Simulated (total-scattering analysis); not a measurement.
# Liquid CaSiO₃: partial g(r) and coordination numbers

The sample is liquid CaSiO₃ at 2200 K, 70 atoms in a periodic box. The method: ab initio molecular dynamics, DFT, PBE, plane waves, PAW, Langevin thermostat, no spin, fixed volume, run in the unnamed code. The density is 2.55 g/cm³, the mean pressure 1.7 GPa. All curves are averages over 0.6 ps. That is long enough for bond lengths and angles, too short for slow changes of the network. It starts from the last frame of a classical run.

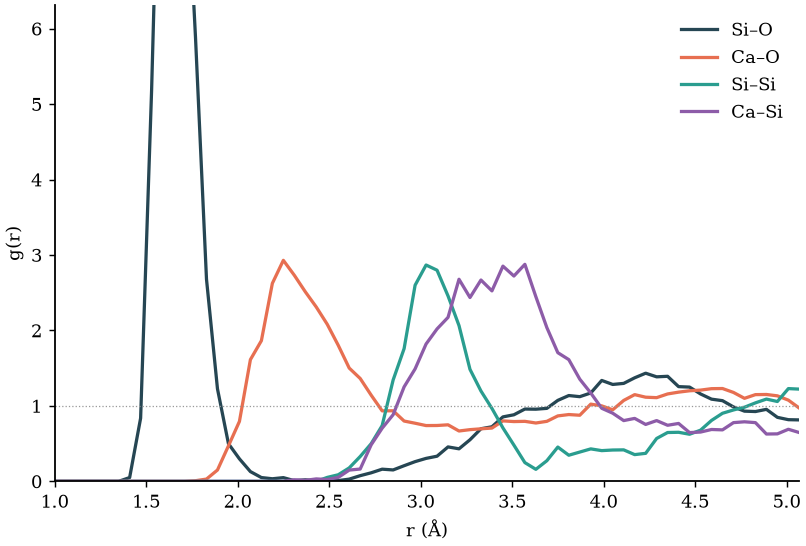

The first peak of Si–O runs out of the frame, up to g = 12. The Si–O curve has its first peak at 1.63 Å and its first minimum at 2.38 Å. Counting up to there gives 4.00 O atoms around each Si. The count from the other side follows from the composition: 4.00 × 0.200/0.600 = 1.33 Si around each O. Between this shell and the next g(r) falls nearly to zero, so the count doesn't depend on the exact end. O–O and Ca–Ca are left out. Si–Si and Ca–Si pairs mostly aren't bonded: their first peaks are distances between second neighbours. Where g is still large at the end of a shell, the count depends much on where that end is set.

```
pair a–b  first peak (Å)  end of the first shell (Å)  g there  b around a  a around b
    Si–O            1.63                        2.38     0.02        4.00        1.33
    Ca–O            2.27                        3.28     0.70        6.14        2.05
   Si–Si            3.03                        3.64     0.25        2.02        2.02
   Ca–Si            3.55                        4.56     0.67        6.03        6.03
```

Values given without a source come from calculations.

Measured cost: 75 min on 4 threads of Arm Neoverse V1, shared host (unnamed code, dynamics of 570 steps, PBE, CaSiO3, 70 atoms, k-mesh 1×1×1, cutoff 420 eV).
